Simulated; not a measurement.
# Calculations on CH2ClNSi

### Relaxation

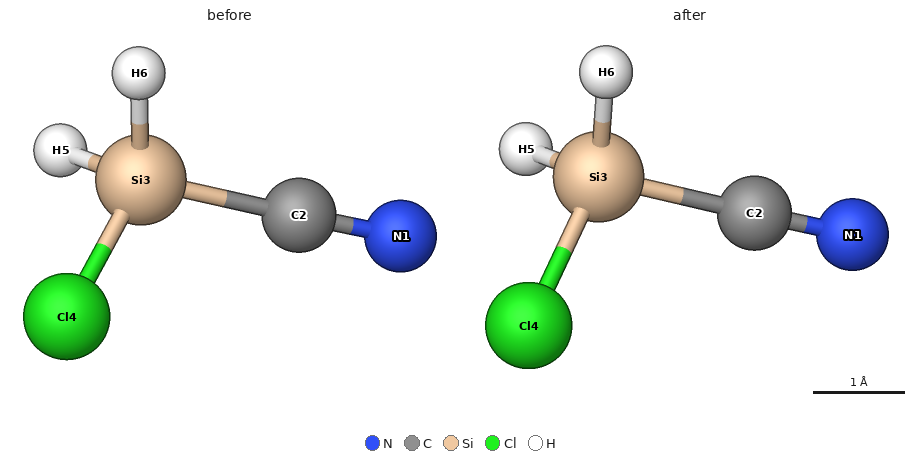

The structure of CH2ClNSi (coarse preliminary run) before (left) and after (right) a relaxation, at one scale.

Style: ball-and-stick. Shown at a tilt.

Computed with RKS PBE-D4/def2-SVP.

The input:
```yaml
crystal:
  periodic: [false, false, false]
  atoms:
    - {symbol: N, position_ang: [0.766900, -2.298900, 0.909100]}
    - {symbol: C, position_ang: [0.411900, -1.209200, 0.493800]}
    - {symbol: Si, position_ang: [-0.083100, 0.491500, -0.159600]}
    - {symbol: Cl, position_ang: [-1.830100, 0.456700, -1.029900]}
    - {symbol: H, position_ang: [0.899900, 0.975800, -1.200000]}
    - {symbol: H, position_ang: [-0.123500, 1.520100, 0.940400]}
basis:
  gaussian: {orbitals: def2-SVP}
hamiltonian: {xc: pbe, dispersion: d4}
relax: {f_tol: 0.03, max_steps: 250}
```

Launched with:
```bash
dft run in.yaml --threads 2 --pin off --events-out ev --progress --plain --max-ram 4352MiB
```

Q: What changed between the two?

A: Over 3 geometry steps the energy falls by 0.314 eV. Largest force component: 4 eV/Å at the start, 0.027 eV/Å at the end. The largest move after the best rigid fit is that of Cl4, 0.11 Å. By element the largest moves are Cl 0.11 Å, N 0.10 Å, H 0.09 Å, C 0.06 Å, Si 0.05 Å. Near-neighbour distances that change, for instance: Si3–Cl4 1.952 → 2.066 Å, N1–C2 1.219 → 1.173 Å, C2–Si3 1.888 → 1.862 Å, Si3–H5 1.511 → 1.495 Å. Among the angles between lasting bonds that change: H5–Si3–H6 107.5° → 112.5°, C2–Si3–H6 111.7° → 107.7°, Cl4–Si3–H5 106.3° → 110.2°. The run took 4.7 s on 2 threads of Arm Neoverse V2, with other jobs on the host.

### Relaxation

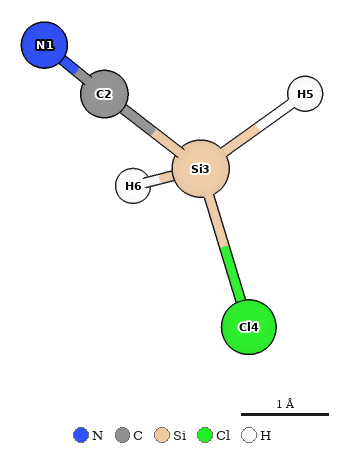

This is the input geometry for a relaxation of CH2ClNSi. A ball-and-stick model, seen from a free direction.

Theory: RKS PBE0-D4/def2-TZVP.

Input file:
```yaml
crystal:
  periodic: [false, false, false]
  atoms:
    - {symbol: N, position_ang: [0.732805, -2.211369, 0.879049]}
    - {symbol: C, position_ang: [0.412985, -1.156598, 0.476254]}
    - {symbol: Si, position_ang: [-0.054610, 0.526334, -0.167675]}
    - {symbol: Cl, position_ang: [-1.920713, 0.393707, -1.044337]}
    - {symbol: H, position_ang: [0.967199, 0.920016, -1.185018]}
    - {symbol: H, position_ang: [-0.095667, 1.463910, 0.995527]}
basis:
  gaussian: {orbitals: def2-TZVP}
hamiltonian: {xc: pbe0, dispersion: d4}
relax: {f_tol: 0.005, max_steps: 200}
```

Run as
```bash
dft run in.yaml --threads 2 --pin off --events-out ev --progress --plain --max-ram 4352MiB
```

Where does the relaxation end?

Answer. Over 5 geometry steps the energy falls by 1.13 kcal/mol. The largest force component goes from 2.3 to 0.0013 eV/Å. The largest moves after the best rigid fit, 0.034 Å, are those of N1 and Cl4. By element the largest moves are Cl 0.034 Å, N 0.034 Å, H 0.024 Å, C 0.012 Å, Si 0.006 Å. Near-neighbour distances that change, for instance: Si3–Cl4 2.066 → 2.034 Å, N1–C2 1.173 → 1.152 Å, Si3–H5 1.495 → 1.475 Å, C2–Si3 1.862 → 1.845 Å.

Final geometry:

```xyz
6

N     0.7185   -2.1817    0.8714
C     0.4116   -1.1475    0.4684
Si   -0.0524    0.5213   -0.1672
Cl   -1.8908    0.3884   -1.0282
H     0.9519    0.9125   -1.1738
H    -0.0967    1.4430    0.9832
```

### Scan

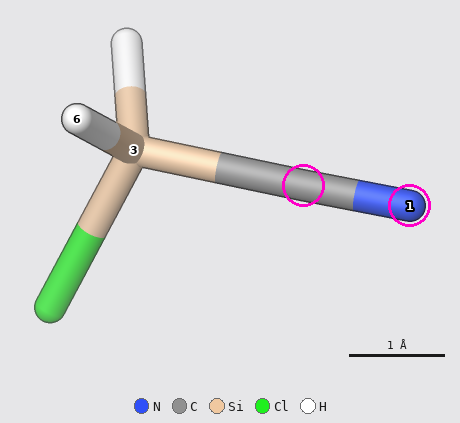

A scan of CH₂ClNSi: the N1–C2 distance is varied, with the rest of the molecule carried along rigidly. The picture shows the minimum geometry. The ringed atoms are those of the scanned coordinate. Style: stick. Shown at a tilt.

Level of theory: CCSD(T) (def2-TZVPP), on geometries moved rigidly from the minimum at PBE0-D4/def2-TZVP. Coupled cluster with a frozen core. Energies are counted from the PBE0-D4/def2-TZVP minimum geometry at the same level.

Input
```yaml
crystal:
  periodic: [false, false, false]
  atoms:
    - {symbol: N, position_ang: [0.718430, -2.181713, 0.871421]}
    - {symbol: C, position_ang: [0.411533, -1.147495, 0.468449]}
    - {symbol: Si, position_ang: [-0.052361, 0.521274, -0.167186]}
    - {symbol: Cl, position_ang: [-1.890827, 0.388435, -1.028262]}
    - {symbol: H, position_ang: [0.951932, 0.912484, -1.173851]}
    - {symbol: H, position_ang: [-0.096709, 1.443016, 0.983230]}
basis:
  gaussian: {orbitals: def2-TZVPP}
correlation: {method: ccsd_t}
```

Run as
```bash
dft run in.yaml --threads 2 --pin off --events-out ev --progress --plain --max-ram 4352MiB
```

Q: Give the energy at each point (the distance: 1.013, 1.054, 1.112, 1.152, 1.181, 1.257, 1.338, 1.425, 1.517, 1.612 Å).

A:
| distance (Å) | ΔE (kJ/mol) |
| --- | --- |
| 1.013 | 176 |
| 1.054 | 85 |
| 1.112 | 16 |
| 1.152 | 0 |
| 1.181 | 0 |
| 1.257 | 36 |
| 1.338 | 110 |
| 1.425 | 210 |
| 1.517 | 323 |
| 1.612 | 437 |

The lowest computed point lies at the distance 1.152 Å (0 kJ/mol). At the ends of the scan the energy is 176 kJ/mol (1.013 Å) and 437 kJ/mol (1.612 Å). The curvature at the lowest point is about 130 eV/Å² (20 mdyn/Å). The well is steeper on the short side, as for any bond. At 1.181 Å to 1.612 Å the mean-field solution behind CCSD(T) isn't stable (a lower one of broken symmetry exists), so those energies are less reliable. The T1 diagnostic reaches 0.026, so the single-reference result is less sure there.

As a plot:

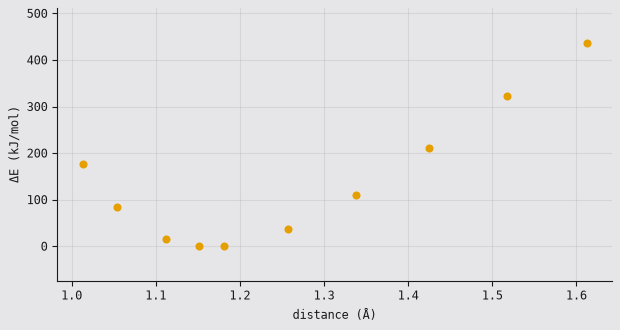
